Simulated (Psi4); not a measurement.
# UHF/def2-SVP run of SiCNCl2 (SMILES N#C[Si](Cl)Cl)

What is the energy change on altering one bond length of SiCNCl2 at UHF/def2-SVP? 

The results are computed with Psi4 1.11.

1 further run of the same task is left out (set aside as unsound or not needed). Runs told in other sessions of the task aren't counted.

### 1 Starting point

SiCNCl2 has 5 atoms, charge 0, and is taken as a doublet. SMILES: `N#C[Si](Cl)Cl`. The shape is that of a PBE0-D4/def2-TZVP optimisation.

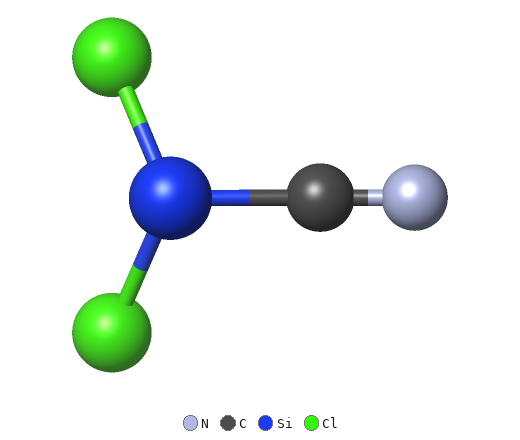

Viewed from a chosen angle; nitrogen light blue, carbon dark grey, silicon blue, chlorine green.

### 2 Energy and forces at UHF/def2-SVP

ccl2nsi.py reads:

```python
import psi4

psi4.set_memory(2200000000)
psi4.set_num_threads(1)
psi4.core.set_output_file('ccl2nsi.out', False)

m = psi4.geometry("""
0 2
N      1.201600    -1.321300     1.493500
C      0.679800    -0.711000     0.665600
Si    -0.019800     0.182100    -0.779800
Cl    -1.952900    -0.397300    -0.997900
Cl     0.141100     2.173800    -0.422800
symmetry c1
""")

options = {'basis': 'def2-SVP', 'reference': 'uhf', 'puream': True, 'e_convergence': 1e-09, 'd_convergence': 1e-08, 'scf_type': 'pk', 'maxiter': 100}
psi4.set_options(options)

energy_value, wavefunction = psi4.gradient('hf', molecule=m, return_wfn=True)
print('gradient / Eh bohr^-1')
print(energy_value.np.round(6))
print(f'energy = {wavefunction.energy():.10f} Eh')
```

Started as:

```sh
$ python ccl2nsi.py
```

ccl2nsi.out:

```text
[...]
  Running in c1 symmetry.
[...]
  Nuclear repulsion =  295.386725315522369
[...]
  Multiplicity = 2
[...]
  Nalpha       = 31
  Nbeta        = 30
[...]
    Number of basis functions: 82
[...]
   @UHF iter   1: -1299.72091284772296   -6.76453e-01   4.94546e-03 ADIIS/DIIS
[...]
   @UHF iter  22: -1299.85440914685614   -9.32232e-12   9.23259e-09 DIIS
[...]
   @S^2 Observed:                7.784746560E-01
[...]
    Orbital Energies [Eh]
    ---------------------
    Alpha Occupied:
       1A   -104.828689     2A   -104.828635     3A    -68.895925
       4A    -15.616738     5A    -11.281917     6A    -10.593391
       7A    -10.593388     8A     -8.068939     9A     -8.068933
      10A     -8.065356    11A     -8.065350    12A     -8.064716
      13A     -8.064714    14A     -6.261405    15A     -4.375297
      16A     -4.368447    17A     -4.367757    18A     -1.241124
      19A     -1.157119    20A     -1.127408    21A     -0.813546
      22A     -0.651560    23A     -0.593194    24A     -0.587948
      25A     -0.560121    26A     -0.521959    27A     -0.521484
      28A     -0.504134    29A     -0.499685    30A     -0.487101
      31A     -0.387816
[...]
  @UHF Final Energy: -1299.85440914685614
   => Energetics <=
    Nuclear Repulsion Energy =            295.3867253155223693
    One-Electron Energy =               -2382.9897713585360179
    Two-Electron Energy =                 787.7486368961575636
    Total Energy =                      -1299.8544091468561419
  UHF NO Occupations:
  HONO-2 :   29  A 1.9973173
  HONO-1 :   30  A 1.9899992
  HONO-0 :   31  A 1.0000000
  LUNO+0 :   32  A 0.0100008
  LUNO+1 :   33  A 0.0026827
[...]
 Multipole Moments:
 ------------------------------------------------------------------------------------
     Multipole            Electronic (a.u.)      Nuclear  (a.u.)        Total (a.u.)
 ------------------------------------------------------------------------------------
 L = 1.  Multiply by 2.5417464519 to convert [e a0] to [Debye]
 Dipole X            :         -1.2703577            1.0854580           -0.1848996
 Dipole Y            :          1.3932644           -1.0308961            0.3623683
 Dipole Z            :         -1.6030065            0.6563652           -0.9466413
 Magnitude           :                                                    1.0303535
[...]
  -Total Gradient:
     Atom            X                  Y                   Z
    ------   -----------------  -----------------  -----------------
       1        0.019063481390    -0.022062403904     0.029186494864
       2       -0.023088689212     0.026881236818    -0.036065764558
       3       -0.002842159643     0.000762022133     0.006906109722
       4        0.007257015720     0.001901355647     0.001036152740
       5       -0.000389648246    -0.007482210695    -0.001062992777
[...]
```

Standard output:

```text
gradient / Eh bohr^-1
[[ 0.019063 -0.022062  0.029186]
 [-0.023089  0.026881 -0.036066]
 [-0.002842  0.000762  0.006906]
 [ 0.007257  0.001901  0.001036]
 [-0.00039  -0.007482 -0.001063]]
energy = -1299.8544091469 Eh
```

Run time: 5.7 s. Hardware: 1 thread of Intel Xeon Platinum 8559C (Emerald Rapids), shared host; peak memory 0.26 GiB.

### 3 The distorted shape: the energy at UHF/def2-SVP

job.py reads:

```python
import psi4

psi4.set_memory(2200000000)
psi4.set_num_threads(1)
psi4.set_output_file('output.dat', False)

mol = psi4.geometry("""
0 2
N      2.76373391    -3.07355639     3.60457321
C      1.28463582    -1.34359527     1.25780171
Si    -0.03741658     0.34411913    -1.47360843
Cl    -3.69044615    -0.75078819    -1.88575770
Cl     0.26664036     4.10788665    -0.79897621
units au
symmetry c1
no_reorient
no_com
""")

psi4.set_options({
    'reference': 'uhf',
    'puream': True,
    'e_convergence': 1e-09,
    'd_convergence': 1e-08,
    'scf_type': 'pk',
    'maxiter': 100,
})

result, w = psi4.energy("scf/def2-SVP", return_wfn=True)
psi4.oeprop(w, "QUADRUPOLE", "DIPOLE", "WIBERG_LOWDIN_INDICES", title="SCF")
print(f'total energy {result:.8f} hartree = {result * 27.211386:.5f} eV')
for k, v in sorted(psi4.core.scalar_variables().items()):
    print(f'{k:45s} {v:18.10f}')
```

Started as:

```sh
$ python job.py
```

output.dat:

```text
[...]
  Running in c1 symmetry.
[...]
  Nuclear repulsion =  282.710158102349965
[...]
  Multiplicity = 2
[...]
  Nalpha       = 31
  Nbeta        = 30
[...]
    Number of basis functions: 82
[...]
   @UHF iter   1: -1299.32540315765573   -1.09358e+00   5.85164e-03 ADIIS/DIIS
[...]
   @UHF iter  46: -1299.59368962521398    5.22959e-12   5.10913e-09 DIIS
[...]
   @S^2 Observed:                1.617758772E+00
[...]
    Orbital Energies [Eh]
    ---------------------
    Alpha Occupied:
       1A   -104.830013     2A   -104.829960     3A    -68.891536
       4A    -15.685451     5A    -11.358022     6A    -10.594656
       7A    -10.594654     8A     -8.070160     9A     -8.070155
      10A     -8.066448    11A     -8.066442    12A     -8.066081
      13A     -8.066079    14A     -6.257733    15A     -4.371188
      16A     -4.364972    17A     -4.363875    18A     -1.158167
      19A     -1.127950    20A     -1.060179    21A     -0.834196
      22A     -0.665130    23A     -0.591379    24A     -0.552918
      25A     -0.543145    26A     -0.531278    27A     -0.511319
      28A     -0.499894    29A     -0.492101    30A     -0.387745
      31A     -0.370799
[...]
  @UHF Final Energy: -1299.59368962521398
   => Energetics <=
    Nuclear Repulsion Energy =            282.7101581023499648
    One-Electron Energy =               -2357.5259471881317950
    Two-Electron Energy =                 775.2220994605680744
    Total Energy =                      -1299.5936896252137558
  UHF NO Occupations:
  HONO-2 :   29  A 1.9679909
  HONO-1 :   30  A 1.4897627
  HONO-0 :   31  A 1.0000000
  LUNO+0 :   32  A 0.5102373
  LUNO+1 :   33  A 0.0320091
[...]
 Multipole Moments:
 ------------------------------------------------------------------------------------
     Multipole            Electronic (a.u.)      Nuclear  (a.u.)        Total (a.u.)
 ------------------------------------------------------------------------------------
 L = 1.  Multiply by 2.5417464519 to convert [e a0] to [Debye]
 Dipole X            :         31.4512251          -31.6745783           -0.2233532
 Dipole Y            :        -31.9080593           32.3118753            0.4038160
 Dipole Z            :         32.5002167          -33.4921718           -0.9919551
 Magnitude           :                                                    1.0940424
 L = 2.  Multiply by 1.3450342976 to convert [e a0^2] to [Debye ang]
 Quadrupole XX       :       -335.0380009          296.1272388          -38.9107621
 Quadrupole XY       :          5.6043919           -4.2746685            1.3297234
[...]
```

The script printed:

```text
total energy -1299.59368963 hartree = -35363.74553 eV
CURRENT ENERGY                                  -1299.5936896252
CURRENT REFERENCE ENERGY                        -1299.5936896252
DD SOLVATION ENERGY                                 0.0000000000
HF KINETIC ENERGY                                1298.8105570540
HF POTENTIAL ENERGY                             -2598.4042466792
HF TOTAL ENERGY                                 -1299.5936896252
HF VIRIAL RATIO                                     2.0006029614
NUCLEAR REPULSION ENERGY                          282.7101581023
ONE-ELECTRON ENERGY                             -2357.5259471881
PCM POLARIZATION ENERGY                             0.0000000000
PE ENERGY                                           0.0000000000
SCF ITERATION ENERGY                            -1299.5936896252
SCF ITERATIONS                                     46.0000000000
SCF TOTAL ENERGY                                -1299.5936896252
TWO-ELECTRON ENERGY                               775.2220994606
```

It took 4.8 s on 1 thread of Intel Xeon Platinum 8559C (Emerald Rapids), shared host; peak memory 0.27 GiB.

### 4 Summary of results

At UHF/def2-SVP:

| quantity | value |
| --- | --- |
| first shape: total energy | -1299.85441 Eh |
| first shape: dipole moment | 2.62 D |
| first shape: HOMO energy (highest over α and β) | -10.55 eV |
| first shape: LUMO energy (lowest over α and β) | 0.01 eV |
| first shape: ⟨S²⟩ | 0.778 |
| first shape: largest force on an atom | 2.600 eV/Å |
| distorted shape: total energy | -1299.59369 Eh |
| distorted shape: dipole moment | 2.78 D |
| distorted shape: HOMO energy (highest over α and β) | -10.09 eV |
| distorted shape: LUMO energy (lowest over α and β) | -0.07 eV |
| distorted shape: ⟨S²⟩ | 1.618 |
| energy change with the N1–C2 bond stretched from 1.153 to 1.730 Å | 7.095 eV |

**Reading.** With the N1–C2 bond stretched from 1.153 to 1.730 Å the energy rises by 7.09 eV (685 kJ/mol). The first shape isn't relaxed at this level, so the change isn't measured from a minimum. The largest force (first shape) is 2.60 eV/Å: the shape isn't a stationary point for this species at this level. ⟨S²⟩ (distorted shape) is 1.62 where a pure doublet has 0.75: the reference is spin-contaminated. With no_com the log's rotational constants are taken about the origin, not the centre of mass, so they aren't the molecule's.
